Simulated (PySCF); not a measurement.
## NMR shielding calculation, with input and output: C₅H₇NO

- system: C₅H₇NO, SMILES O=CC1=CCNC1
- method: GIAO PBE0/pcSseg-1 NMR shielding, non-relativistic, IEF-PCM chloroform (PySCF 2.14.0)

The geometry comes from this level: PBE0-D3(BJ)/def2-SVP. Figures and captions count atoms from 1; the log counts them from 0 in places.

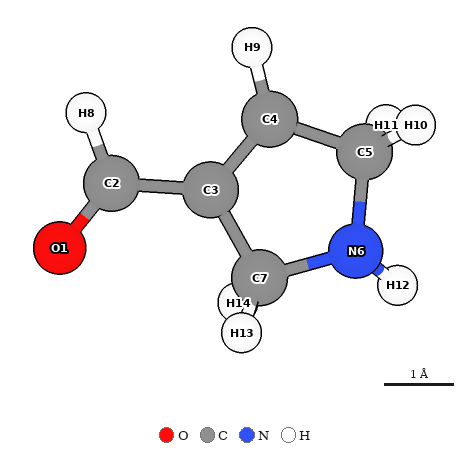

**Figure 1.** The structure (ball-and-stick view, seen at a tilt; atoms are numbered from 1 in the order of the input). Bond lengths as drawn: C–C 1.34 to 1.50 Å, C–H 1.09 to 1.12 Å, C–N 1.45 to 1.46 Å, C–O 1.21 Å and H–N 1.01 Å.

Input file:
```
{"job": {"kind": "nmr", "xc": "PBE0", "basis": "pcSseg-1", "solvent": "chloroform", "pop": false}, "charge": 0, "multiplicity": 1}
O      2.999138     0.384638    -0.330247
C      2.169413    -0.456597    -0.079938
C      0.734188    -0.186444     0.007088
C     -0.220649    -1.101249     0.239614
C     -1.569302    -0.460220     0.224659
N     -1.256975     0.957392     0.216823
C      0.123888     1.170420    -0.189215
H      2.458918    -1.523295     0.102406
H     -0.053123    -2.169276     0.397307
H     -2.175507    -0.753122     1.104639
H     -2.137220    -0.818767    -0.665115
H     -1.928241     1.525593    -0.284651
H      0.631082     1.936277     0.424649
H      0.253097     1.486669    -1.246805
```

The first line tells a small driver script what to run in PySCF; the rest is the geometry in Å.

Machine: 1 CPU thread, shared host.

Launched with:
```bash
OMP_NUM_THREADS=1 python <driver script> task.json out
```

Log:
```
coarse grid: 11920 points
cycle   1  E = -324.1133543273  dE =  1.136e+00  |g| = 7.495e-01  |ddm| = 3.470e+00
cycle   2  E = -323.8204585464  dE =  2.929e-01  |g| = 1.438e+00  |ddm| = 2.361e+00
cycle   3  E = -324.2217287249  dE = -4.013e-01  |g| = 1.246e-01  |ddm| = 1.810e+00
cycle   4  E = -324.2246808788  dE = -2.952e-03  |g| = 6.268e-02  |ddm| = 1.703e-01
cycle   5  E = -324.2255440041  dE = -8.631e-04  |g| = 1.162e-02  |ddm| = 6.454e-02
cycle   6  E = -324.2255706264  dE = -2.662e-05  |g| = 4.516e-03  |ddm| = 1.232e-02
cycle   7  E = -324.2255748749  dE = -4.248e-06  |g| = 1.412e-03  |ddm| = 5.025e-03
final grid: 115848 points
cycle   8  E = -324.2762014954  dE = -1.019e-05  |g| = 1.271e-02  |ddm| = 3.061e-02
cycle   9  E = -324.2761284295  dE =  7.307e-05  |g| = 2.344e-02  |ddm| = 3.128e-02
cycle  10  E = -324.2762337909  dE = -1.054e-04  |g| = 2.077e-03  |ddm| = 2.129e-02
cycle  11  E = -324.2762347161  dE = -9.252e-07  |g| = 2.229e-04  |ddm| = 1.821e-03
cycle  12  E = -324.2762347247  dE = -8.614e-09  |g| = 9.580e-05  |ddm| = 2.427e-04
cycle  13  E = -324.2762347266  dE = -1.863e-09  |g| = 3.215e-05  |ddm| = 8.515e-05
cycle  14  E = -324.2762347268  dE = -2.067e-10  |g| = 1.114e-05  |ddm| = 3.754e-05
```

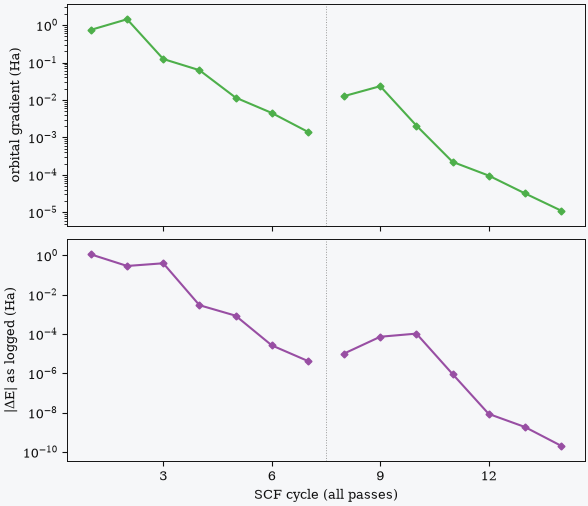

**Figure 2.** Convergence of the self-consistent field: orbital gradient and size of the energy change against the SCF cycle. The dotted line marks the change from a coarse to the final integration grid. The first 7 cycles use a coarse grid, the final grid takes over at cycle 8, and the field converges after 14 cycles in all.

```
converged SCF energy = -324.2762347268

GIAO shielding tensors (ppm)
atom      isotropic    diamagn.    paramagn.     s11        s22        s33       span
  0 O     -301.190     398.832    -700.023   -903.154   -372.708    372.291   1275.445
  1 C       -8.549     242.130    -250.679    -93.306    -25.174     92.832    186.137
  2 C       33.752     264.528    -230.776    -58.172     40.165    119.262    177.434
  3 C       23.116     254.173    -231.058    -88.113     14.925    142.535    230.648
  4 C      125.490     245.098    -119.607    104.711    119.455    152.306     47.595
  5 N      234.744     320.806     -86.062    160.525    237.911    305.796    145.271
  6 C      131.603     242.617    -111.014    110.751    123.577    160.482     49.731
  7 H       21.420      26.805      -5.385     19.242     20.832     24.185      4.942
  8 H       24.133      31.605      -7.472     22.407     24.338     25.655      3.248
  9 H       26.913      27.602      -0.688     22.353     25.306     33.081     10.728
 10 H       26.908      28.262      -1.354     22.615     25.429     32.680     10.065
 11 H       30.755      31.346      -0.590     21.174     29.831     41.262     20.088
 12 H       27.216      29.116      -1.900     22.402     26.099     33.147     10.744
 13 H       27.256      29.541      -2.286     22.759     26.347     32.662      9.903
```

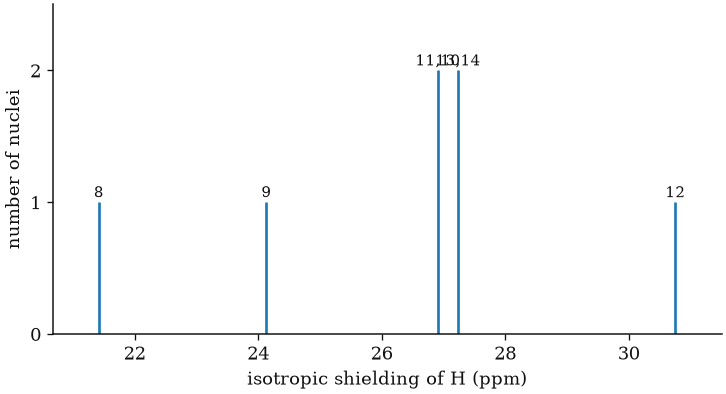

**Figure 3.** Isotropic shieldings of the hydrogen nuclei in this fixed geometry, labelled by atom number; shielding grows to the right, so chemical shift grows to the left. The least shielded is H8 (21.4 ppm), the most shielded H12 (30.8 ppm).

Key numbers:

```json
{"quantity": "outcome", "value": "converged"}
{"quantity": "total energy", "value": "−324.276235 hartree"}
{"quantity": "HOMO", "value": "−6.25 eV"}
{"quantity": "LUMO", "value": "−1.65 eV"}
{"quantity": "dipole moment", "value": "4.52 D"}
{"quantity": "isotropic shielding, O", "value": "−301.2 ppm"}
{"quantity": "isotropic shielding, C", "value": "−8.5 to 131.6 ppm"}
{"quantity": "isotropic shielding, N", "value": "234.7 ppm"}
{"quantity": "isotropic shielding, H", "value": "21.4 to 30.8 ppm"}
{"quantity": "wall time", "value": "21 s"}
{"quantity": "peak memory", "value": "0.85 GiB"}
```

Hardware used: one thread of Intel Xeon Platinum 8259CL. The machine was shared with other jobs.
